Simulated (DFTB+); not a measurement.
# Frequency calculation of C₄H₅S (charge −1) (part 1 of 4)

C₄H₅S, charge −1, SMILES CC#CC[S-], computed with DFTB2, R-SCC (DFTB+ 25.1).

The geometry was optimised with DFTB2.

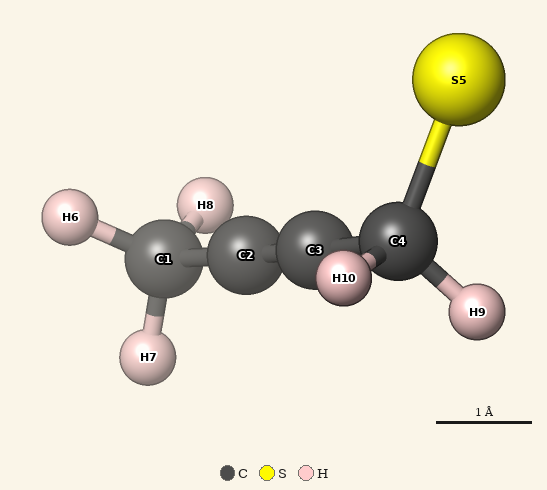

**Figure 1.** The structure (ball-and-stick view, seen at a tilt; atoms are numbered from 1 in the order of the input). Bond lengths as drawn: C–C 1.21 to 1.46 Å, C–H 1.11 to 1.12 Å and C–S 1.84 Å.

**The input (dftb_in.hsd)**
```
Geometry = GenFormat {
  <<< "start.gen"
}

Driver = SecondDerivatives {
  Delta = 0.001
}

Hamiltonian = DFTB {
  SCC = Yes
  SlaterKosterFiles = Type2FileNames {
    Prefix = "slakos/"
    Separator = ""
    Suffix = ".spl"
    LowerCaseTypeName = Yes
  }
  MaxAngularMomentum = {
    C = "p"
    S = "d"
    H = "s"
  }
  Charge = -1
  SCCTolerance = 1e-09
  Filling = Fermi {
    Temperature [Kelvin] = 300
  }
}

Options = {
  WriteResultsTag = Yes
}

ParserOptions = {
  ParserVersion = 14
}
```

**File start.gen**
```
10 C
C S H
   1  1     -1.303642     -1.611757      0.166116
   2  1     -0.348267     -0.517979      0.078578
   3  1      0.433472      0.408307     -0.005237
   4  1      1.353542      1.537000     -0.118743
   5  2      0.602991      2.991120     -0.960760
   6  3     -2.062528     -1.430752      0.950277
   7  3     -0.811808     -2.574618      0.408701
   8  3     -1.847979     -1.758190     -0.785481
   9  3      2.271500      1.169453     -0.649793
  10  3      1.708618      1.785858      0.916516
```

**File modes_in.hsd**
```
Geometry = GenFormat {
  <<< "start.gen"
}
Hessian = {
  <<< "hessian.out"
}
RemoveTranslation = Yes
RemoveRotation = Yes
InputVersion = 3
```

Run on 1 thread of Intel Xeon @ 2.50GHz (Skylake/Cascade Lake), 16 GiB of memory available, shared host.

Launch command:
```bash
dftb+ > run.log && modes > modes.log
```

**The program's output**
```
|  DFTB+ development version (commit: a23bfb2)

Reading input file 'dftb_in.hsd'
Parser version: 14

--------------------------------------------------------------------------------
Reading SK-files:
./slakos/cc.spl
./slakos/cs.spl
./slakos/ch.spl
./slakos/ss.spl
./slakos/sh.spl
./slakos/hh.spl
Done.

Processed input in HSD format written to 'dftb_pin.hsd'

Starting initialization...
--------------------------------------------------------------------------------
WARNING!
-> Dipole printed for a charged system : origin dependent quantity
OpenMP threads:              1
Chosen random seed:          1549178960
Current stacksize:           unlimited
Mode:                        2nd derivatives calculation
Mode:                        Calculated for atoms:
           1           2           3           4           5           6           7           8           9          10
Self consistent charges:     Yes
SCC-tolerance:                 0.100000E-08
Max. scc iterations:                    100
Shell resolved Hubbard:      No
Spin polarisation:           No
Nr. of up electrons:            14.000000
Nr. of down electrons:          14.000000
Periodic boundaries:         No
Electronic solver:           Relatively robust
Mixer:                       Broyden mixer
Mixing parameter:                  0.200000
Nr. of chrg. vec. in memory:            100
Max. SCC-cycles:                        100
Electronic temperature:              0.950045E-03 H      0.258520E-01 eV
Initial charges:             Set automatically (system chrg:  -0.100E+01)
Included shells:             C:  s, p
                             S:  s, p, d
                             H:  s
Extra options:
                             Mulliken analysis
Force type                   original

--------------------------------------------------------------------------------

***  Geometry step: 0

 iSCC Total electronic   Diff electronic      SCC error
    1   -0.11367013E+02    0.00000000E+00    0.99752521E+00
    2   -0.11399157E+02   -0.11367013E+02    0.64299738E+00
    3   -0.11421206E+02   -0.32144133E-01    0.73016142E-01
    4   -0.11421436E+02   -0.22048473E-01    0.26456561E-01
    5   -0.11421482E+02   -0.23048019E-03    0.41146097E-02
    6   -0.11421483E+02   -0.45644730E-04    0.13374109E-02
    7   -0.11421483E+02   -0.13060721E-05    0.32262890E-03
    8   -0.11421483E+02   -0.63070967E-07    0.64651472E-04
    9   -0.11421483E+02   -0.26128236E-07    0.44822855E-05
   10   -0.11421483E+02   -0.90681951E-09    0.22855054E-05
   11   -0.11421483E+02   -0.12043699E-11    0.21587537E-07
   12   -0.11421483E+02   -0.73718809E-12    0.61459198E-08
   13   -0.11421483E+02   -0.17763568E-14    0.10489831E-10

Total Energy:                      -11.1423265135 H         -303.1981 eV
Extrapolated to 0K:                -11.1423265135 H         -303.1981 eV
Total Mermin free energy:          -11.1423265135 H         -303.1981 eV
Force related energy:              -11.1423265135 H         -303.1981 eV

--------------------------------------------------------------------------------

***  Geometry step: 1

 iSCC Total electronic   Diff electronic      SCC error
    1   -0.11421519E+02    0.00000000E+00    0.41374616E-03
    2   -0.11421519E+02   -0.35934554E-04    0.29787401E-03
    3   -0.11421519E+02   -0.61801018E-08    0.42996055E-04
    4   -0.11421519E+02   -0.51154245E-08    0.10123473E-04
    5   -0.11421519E+02   -0.19169732E-09    0.16258924E-05
    6   -0.11421519E+02   -0.13391954E-10    0.31301939E-06
    7   -0.11421519E+02   -0.12967405E-12    0.10648387E-06
    8   -0.11421519E+02   -0.53290705E-14    0.18201409E-08
    9   -0.11421519E+02   -0.35527137E-14    0.13126389E-10

Total Energy:                      -11.1423265118 H         -303.1981 eV
Extrapolated to 0K:                -11.1423265118 H         -303.1981 eV
Total Mermin free energy:          -11.1423265118 H         -303.1981 eV
Force related energy:              -11.1423265118 H         -303.1981 eV

--------------------------------------------------------------------------------

***  Geometry step: 2

 iSCC Total electronic   Diff electronic      SCC error
    1   -0.11421479E+02    0.00000000E+00    0.40232665E-03
    2   -0.11421479E+02    0.40627252E-04    0.29254163E-03
    3   -0.11421479E+02   -0.40178669E-08    0.50056672E-04
    4   -0.11421479E+02   -0.28691609E-08    0.10164677E-04
    5   -0.11421479E+02   -0.15721291E-09    0.82528704E-06
    6   -0.11421479E+02   -0.14983570E-10    0.19382880E-06
    7   -0.11421479E+02   -0.63948846E-13    0.12235289E-06
    8   -0.11421479E+02   -0.71054274E-14    0.61139305E-09

Total Energy:                      -11.1423265060 H         -303.1981 eV
Extrapolated to 0K:                -11.1423265060 H         -303.1981 eV
Total Mermin free energy:          -11.1423265060 H         -303.1981 eV
Force related energy:              -11.1423265060 H         -303.1981 eV

--------------------------------------------------------------------------------

***  Geometry step: 3

 iSCC Total electronic   Diff electronic      SCC error
    1   -0.11421524E+02    0.00000000E+00    0.55129993E-03
    2   -0.11421524E+02   -0.45298773E-04    0.39740845E-03
    3   -0.11421524E+02   -0.65565366E-08    0.48957823E-04
    4   -0.11421524E+02   -0.55317173E-08    0.10204839E-04
    5   -0.11421524E+02   -0.21114843E-09    0.12183022E-05
    6   -0.11421524E+02   -0.14756196E-10    0.29839727E-06
    7   -0.11421524E+02   -0.16342483E-12    0.11430760E-06
    8   -0.11421524E+02   -0.71054274E-14    0.27639551E-08
    9   -0.11421524E+02    0.00000000E+00    0.12530421E-10

Total Energy:                      -11.1423265072 H         -303.1981 eV
Extrapolated to 0K:                -11.1423265072 H         -303.1981 eV
Total Mermin free energy:          -11.1423265072 H         -303.1981 eV
Force related energy:              -11.1423265072 H         -303.1981 eV

--------------------------------------------------------------------------------

***  Geometry step: 4

 iSCC Total electronic   Diff electronic      SCC error
    1   -0.11421503E+02    0.00000000E+00    0.28815250E-03
    2   -0.11421503E+02    0.20639547E-04    0.20772603E-03
    3   -0.11421503E+02   -0.26323086E-08    0.26151510E-04
    4   -0.11421503E+02   -0.24780533E-08    0.46856503E-05
    5   -0.11421503E+02   -0.54043880E-10    0.91119395E-06
    6   -0.11421503E+02   -0.30286884E-11    0.11085924E-06
    7   -0.11421503E+02   -0.51514348E-13    0.52286900E-07
    8   -0.11421503E+02   -0.35527137E-14    0.24522429E-08
    9   -0.11421503E+02    0.53290705E-14    0.90492058E-11

Total Energy:                      -11.1423265367 H         -303.1981 eV
Extrapolated to 0K:                -11.1423265367 H         -303.1981 eV
Total Mermin free energy:          -11.1423265367 H         -303.1981 eV
Force related energy:              -11.1423265367 H         -303.1981 eV

--------------------------------------------------------------------------------

***  Geometry step: 5

 iSCC Total electronic   Diff electronic      SCC error
    1   -0.11421499E+02    0.00000000E+00    0.41340511E-03
    2   -0.11421499E+02    0.41100627E-05    0.29688784E-03
    3   -0.11421499E+02   -0.43600554E-08    0.46587617E-05
    4   -0.11421499E+02   -0.46493671E-08    0.20662984E-05
    5   -0.11421499E+02   -0.20250468E-11    0.20753287E-06
    6   -0.11421499E+02   -0.16697754E-12    0.11405969E-06
    7   -0.11421499E+02    0.17763568E-14    0.10857882E-07
    8   -0.11421499E+02   -0.35527137E-14    0.73629103E-09

Total Energy:                      -11.1423265350 H         -303.1981 eV
Extrapolated to 0K:                -11.1423265350 H         -303.1981 eV
Total Mermin free energy:          -11.1423265350 H         -303.1981 eV
Force related energy:              -11.1423265350 H         -303.1981 eV

--------------------------------------------------------------------------------

***  Geometry step: 6

 iSCC Total electronic   Diff electronic      SCC error
    1   -0.11421224E+02    0.00000000E+00    0.20583899E-03
    2   -0.11421224E+02    0.27521439E-03    0.15001348E-03
    3   -0.11421224E+02   -0.16612631E-08    0.13335951E-04
    4   -0.11421224E+02   -0.15804691E-08    0.12677985E-05
    5   -0.11421224E+02   -0.21801227E-10    0.45082379E-06
    6   -0.11421224E+02   -0.11191048E-12    0.65571211E-07
    7   -0.11421224E+02   -0.12434498E-13    0.34162719E-07
    8   -0.11421224E+02    0.17763568E-14    0.21601472E-08
    9   -0.11421224E+02   -0.53290705E-14    0.16529889E-10

Total Energy:                      -11.1423264474 H         -303.1981 eV
Extrapolated to 0K:                -11.1423264474 H         -303.1981 eV
Total Mermin free energy:          -11.1423264474 H         -303.1981 eV
Force related energy:              -11.1423264474 H         -303.1981 eV

--------------------------------------------------------------------------------

***  Geometry step: 7

 iSCC Total electronic   Diff electronic      SCC error
    1   -0.11421779E+02    0.00000000E+00    0.21112357E-03
    2   -0.11421779E+02   -0.55465810E-03    0.14815659E-03
    3   -0.11421779E+02   -0.23867504E-08    0.23020124E-04
    4   -0.11421779E+02   -0.17710740E-08    0.29099249E-05
    5   -0.11421779E+02   -0.32638781E-10    0.12428813E-05
    6   -0.11421779E+02   -0.93791641E-12    0.50612573E-07
    7   -0.11421779E+02   -0.42632564E-13    0.37100668E-07
    8   -0.11421779E+02    0.17763568E-14    0.56119553E-09

Total Energy:                      -11.1423264339 H         -303.1981 eV
Extrapolated to 0K:                -11.1423264339 H         -303.1981 eV
Total Mermin free energy:          -11.1423264339 H         -303.1981 eV
Force related energy:              -11.1423264339 H         -303.1981 eV

--------------------------------------------------------------------------------

***  Geometry step: 8

 iSCC Total electronic   Diff electronic      SCC error
    1   -0.11421169E+02    0.00000000E+00    0.20047029E-03
    2   -0.11421169E+02    0.60917340E-03    0.12997238E-03
    3   -0.11421169E+02   -0.32374032E-08    0.37215685E-04
    4   -0.11421169E+02   -0.21360904E-08    0.67024985E-05
    5   -0.11421169E+02   -0.53731242E-10    0.13723095E-05
    6   -0.11421169E+02   -0.49826809E-11    0.56732335E-07
    7   -0.11421169E+02   -0.56843419E-13    0.29065527E-07
    8   -0.11421169E+02    0.17763568E-14    0.34085712E-09

Total Energy:                      -11.1423263135 H         -303.1981 eV
Extrapolated to 0K:                -11.1423263135 H         -303.1981 eV
Total Mermin free energy:          -11.1423263135 H         -303.1981 eV
Force related energy:              -11.1423263135 H         -303.1981 eV

--------------------------------------------------------------------------------

***  Geometry step: 9

 iSCC Total electronic   Diff electronic      SCC error
    1   -0.11421833E+02    0.00000000E+00    0.30553741E-03
    2   -0.11421833E+02   -0.66378704E-03    0.16602353E-03
    3   -0.11421833E+02   -0.48541970E-08    0.60411310E-04
    4   -0.11421833E+02   -0.27139055E-08    0.79116478E-05
    5   -0.11421833E+02   -0.11853807E-09    0.14592341E-05
    6   -0.11421833E+02   -0.70770056E-11    0.70116657E-07
    7   -0.11421833E+02   -0.65725203E-13    0.29988533E-07
    8   -0.11421833E+02    0.17763568E-14    0.18169144E-09

Total Energy:                      -11.1423263219 H         -303.1981 eV
Extrapolated to 0K:                -11.1423263219 H         -303.1981 eV
Total Mermin free energy:          -11.1423263219 H         -303.1981 eV
Force related energy:              -11.1423263219 H         -303.1981 eV

--------------------------------------------------------------------------------

***  Geometry step: 10

 iSCC Total electronic   Diff electronic      SCC error
    1   -0.11421532E+02    0.00000000E+00    0.10960055E-03
    2   -0.11421532E+02    0.30110613E-03    0.65759965E-04
    3   -0.11421532E+02   -0.82619422E-09    0.20815250E-04
    4   -0.11421532E+02   -0.52489391E-09    0.33381632E-05
    5   -0.11421532E+02   -0.16148860E-10    0.66471090E-06
    6   -0.11421532E+02   -0.13073986E-11    0.28276677E-07
    7   -0.11421532E+02   -0.12434498E-13    0.18573173E-07
    8   -0.11421532E+02    0.00000000E+00    0.23700797E-09

Total Energy:                      -11.1423267609 H         -303.1981 eV
Extrapolated to 0K:                -11.1423267609 H         -303.1981 eV
Total Mermin free energy:          -11.1423267609 H         -303.1981 eV
Force related energy:              -11.1423267609 H         -303.1981 eV

--------------------------------------------------------------------------------

***  Geometry step: 11

 iSCC Total electronic   Diff electronic      SCC error
    1   -0.11421470E+02    0.00000000E+00    0.86968179E-04
    2   -0.11421470E+02    0.62027352E-04    0.46637902E-04
    3   -0.11421470E+02   -0.28008884E-09    0.11777764E-04
    4   -0.11421470E+02   -0.10268764E-09    0.10417399E-05
    5   -0.11421470E+02   -0.70272677E-11    0.10518106E-06
    6   -0.11421470E+02   -0.13322676E-12    0.14403806E-07
    7   -0.11421470E+02    0.00000000E+00    0.83639372E-08
    8   -0.11421470E+02   -0.17763568E-14    0.12314616E-09

Total Energy:                      -11.1423267538 H         -303.1981 eV
Extrapolated to 0K:                -11.1423267538 H         -303.1981 eV
Total Mermin free energy:          -11.1423267538 H         -303.1981 eV
Force related energy:              -11.1423267538 H         -303.1981 eV

--------------------------------------------------------------------------------

***  Geometry step: 12

 iSCC Total electronic   Diff electronic      SCC error
    1   -0.11421785E+02    0.00000000E+00    0.37652267E-03
    2   -0.11421785E+02   -0.31527069E-03    0.19479392E-03
    3   -0.11421785E+02   -0.58988654E-08    0.33639094E-04
    4   -0.11421785E+02   -0.20840858E-08    0.61609151E-05
    5   -0.11421785E+02   -0.82843954E-10    0.45030364E-06
    6   -0.11421785E+02   -0.19220181E-11    0.95428013E-07
    7   -0.11421785E+02   -0.10658141E-13    0.17173466E-07
    8   -0.11421785E+02    0.17763568E-14    0.17644641E-09

Total Energy:                      -11.1423264465 H         -303.1981 eV
Extrapolated to 0K:                -11.1423264465 H         -303.1981 eV
Total Mermin free energy:          -11.1423264465 H         -303.1981 eV
Force related energy:              -11.1423264465 H         -303.1981 eV

--------------------------------------------------------------------------------

***  Geometry step: 13

 iSCC Total electronic   Diff electronic      SCC error
    1   -0.11421217E+02    0.00000000E+00    0.66668538E-03
    2   -0.11421217E+02    0.56823461E-03    0.34279040E-03
    3   -0.11421217E+02   -0.19128512E-07    0.54846385E-04
    4   -0.11421217E+02   -0.68266530E-08    0.11151461E-04
    5   -0.11421217E+02   -0.28100189E-09    0.81135396E-06
    6   -0.11421217E+02   -0.53983484E-11    0.32093367E-06
    7   -0.11421217E+02   -0.31974423E-13    0.23487567E-07
    8   -0.11421217E+02   -0.71054274E-14    0.20104041E-09

Total Energy:                      -11.1423264616 H         -303.1981 eV
Extrapolated to 0K:                -11.1423264616 H         -303.1981 eV
Total Mermin free energy:          -11.1423264616 H         -303.1981 eV
Force related energy:              -11.1423264616 H         -303.1981 eV

--------------------------------------------------------------------------------

***  Geometry step: 14

 iSCC Total electronic   Diff electronic      SCC error
    1   -0.11421835E+02    0.00000000E+00    0.88525250E-03
    2   -0.11421835E+02   -0.61765175E-03    0.45383750E-03
    3   -0.11421835E+02   -0.32609343E-07    0.70229343E-04
    4   -0.11421835E+02   -0.10211638E-07    0.11505643E-04
    5   -0.11421835E+02   -0.23712587E-09    0.45077418E-06
    6   -0.11421835E+02   -0.78834717E-11    0.24221373E-06
    7   -0.11421835E+02   -0.14210855E-13    0.15801910E-07
    8   -0.11421835E+02   -0.71054274E-14    0.44735304E-09

Total Energy:                      -11.1423263376 H         -303.1981 eV
Extrapolated to 0K:                -11.1423263376 H         -303.1981 eV
Total Mermin free energy:          -11.1423263376 H         -303.1981 eV
Force related energy:              -11.1423263376 H         -303.1981 eV

--------------------------------------------------------------------------------

***  Geometry step: 15

 iSCC Total electronic   Diff electronic      SCC error
    1   -0.11421168E+02    0.00000000E+00    0.11066456E-02
    2   -0.11421168E+02    0.66706054E-03    0.56498079E-03
    3   -0.11421168E+02   -0.51750217E-07    0.85676951E-04
    4   -0.11421168E+02   -0.15173546E-07    0.10675578E-04
    5   -0.11421168E+02   -0.23225510E-09    0.31318629E-06
    6   -0.11421168E+02   -0.10112799E-10    0.22226730E-06
    7   -0.11421168E+02   -0.88817842E-14    0.36526390E-07
    8   -0.11421168E+02   -0.71054274E-14    0.99181507E-09
```

Run time: the DFTB+ run behind this (10 atoms in its input) took 0.6 s of wall time on one thread of Intel Xeon Platinum 8259CL (Skylake/Cascade Lake). The machine was shared with other jobs, which can slow a run.
